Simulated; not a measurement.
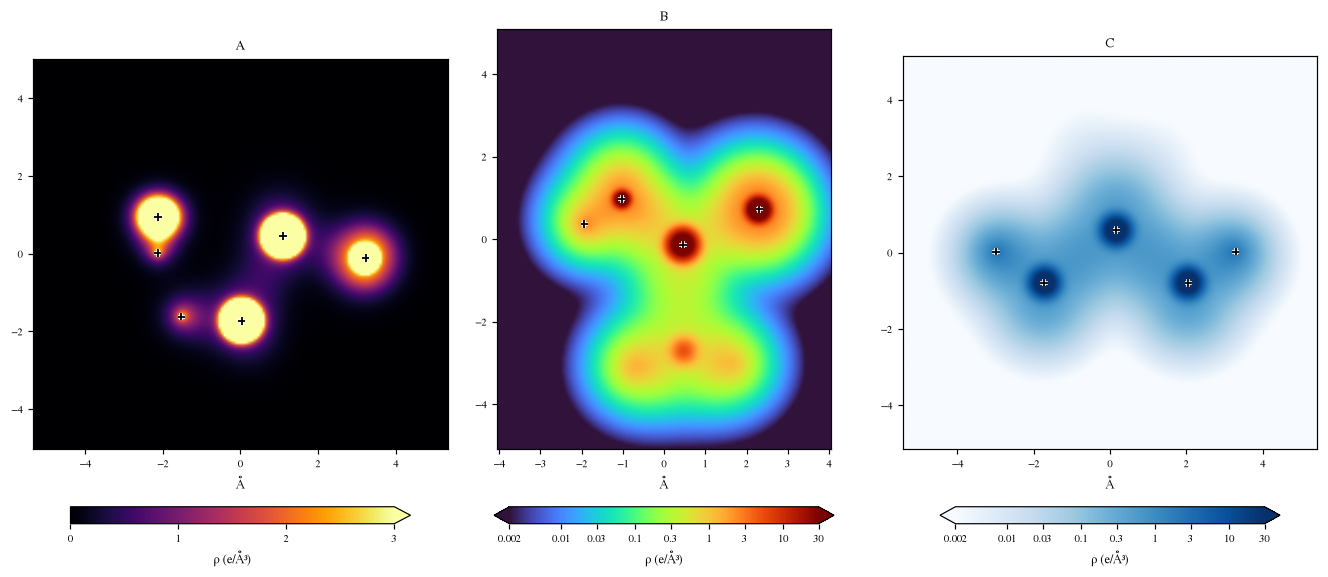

The total electron density of 3 systems, each on a plane through atoms (crosses mark nuclei in the plane).

Level of theory: RKS PBE0-D4/def2-TZVPP.

System 1: ClGe4H9···HF, the plane of atoms Ge1, Ge2 and H10. The reactant side of a reaction path; geometry: PBE0-D4/def2-TZVP.

```yaml
atoms:
  - { symbol: Ge, position_ang: [-0.5913, 0.0720, -0.4387] }
  - { symbol: Ge, position_ang: [0.5158, 2.2003, -0.0221] }
  - { symbol: Ge, position_ang: [0.6848, -1.4714, -1.8151] }
  - { symbol: Ge, position_ang: [-1.7064, -0.8678, 1.5050] }
  - { symbol: Cl, position_ang: [-2.2402, 0.7098, -1.7444] }
  - { symbol: H, position_ang: [2.0725, 0.3953, 1.4139] }
  - { symbol: F, position_ang: [1.9697, -0.5243, 1.4894] }
  - { symbol: H, position_ang: [-0.4337, 3.1778, 0.6837] }
  - { symbol: H, position_ang: [1.0302, 2.8107, -1.3328] }
  - { symbol: H, position_ang: [1.7533, 2.0358, 0.9069] }
  - { symbol: H, position_ang: [1.8448, -2.0810, -1.0186] }
  - { symbol: H, position_ang: [-0.2679, -2.5775, -2.2919] }
  - { symbol: H, position_ang: [1.2279, -0.7038, -3.0301] }
  - { symbol: H, position_ang: [-2.5856, 0.2241, 2.1340] }
  - { symbol: H, position_ang: [-2.5924, -2.0295, 1.0315] }
  - { symbol: H, position_ang: [-0.6814, -1.3705, 2.5293] }
```

System 2: CH3Cl2Si···H3Si···H···F, the plane of atoms Cl4, Si1 and C5. A transition-state structure; geometry: PBE0-D4/def2-TZVP.

```xyz
13

Si   -0.6690    0.2884   -0.1442
Si    0.6760   -1.7828    0.7486
Cl   -0.8799   -1.0758   -1.7549
Cl   -2.5939    0.3664    0.5314
C     0.0228    1.7532   -1.0315
H     0.3028   -0.1134    1.2727
F    -0.0144    1.0111    1.5392
H     1.3690   -1.8326    2.0712
H    -0.4115   -2.7815    0.7292
H     1.6777   -1.9485   -0.3257
H     1.0862    1.5885   -1.2279
H    -0.4835    1.8781   -1.9897
H    -0.0824    2.6489   -0.4182
```

System 3: H10Si4···HF, the plane of atoms Si3, Si1 and Si4. The reactant side of a reaction path; geometry: PBE0-D4/def2-TZVP.

```yaml
atoms:
  - { symbol: Si, position_ang: [-0.4283, 0.5346, 0.5586] }
  - { symbol: Si, position_ang: [1.4089, -0.6051, 1.4553] }
  - { symbol: Si, position_ang: [-0.1882, 0.9156, -1.7328] }
  - { symbol: Si, position_ang: [-2.3807, -0.7135, 0.8759] }
  - { symbol: H, position_ang: [-0.5812, 1.8582, 1.2312] }
  - { symbol: H, position_ang: [2.5007, 0.5954, -1.8616] }
  - { symbol: F, position_ang: [3.0604, -0.0761, -1.5531] }
  - { symbol: H, position_ang: [2.6298, 0.2375, 1.4124] }
  - { symbol: H, position_ang: [1.1007, -0.9390, 2.8731] }
  - { symbol: H, position_ang: [1.6277, -1.8653, 0.7016] }
  - { symbol: H, position_ang: [-1.2795, 1.7672, -2.2741] }
  - { symbol: H, position_ang: [1.0926, 1.6402, -2.0268] }
  - { symbol: H, position_ang: [-0.1503, -0.3671, -2.4821] }
  - { symbol: H, position_ang: [-2.2244, -2.0401, 0.2216] }
  - { symbol: H, position_ang: [-2.6355, -0.9206, 2.3262] }
  - { symbol: H, position_ang: [-3.5528, -0.0219, 0.2748] }
```

Which map belongs to which system?

Panel A is system 1, ClGe4H9···HF: the plane holds Ge, Cl, H and F. H6···H10 (1.75 Å): the density falls to about 0.13 e/Å³ on the way. Panel B is system 2, CH3Cl2Si···H3Si···H···F: the plane holds Si, Cl, C and H. C–Si (1.85 Å): ρ at the midpoint is about 1 e/Å³. Panel C is system 3, H10Si4···HF: the plane holds Si and H. Si–Si (2.34 Å): ρ at the midpoint is about 0.62 e/Å³.

Cost: 3 timed runs behind this (PBE0-D4/def2-TZVPP; inputs of 13 to 16 atoms) took 1.8 to 3.8 s of wall time each, on one NVIDIA H100 GPU, with 4 threads of AMD EPYC 7R13. Launch command of the longest: `dft run in.yaml --threads 4 --pin off --events-out ev --progress --plain --max-ram 66560MiB --backend cuda --devices 0, --max-vram 37GiB`. The hosts and some GPUs were shared, so the times are rough. The program was a development build.
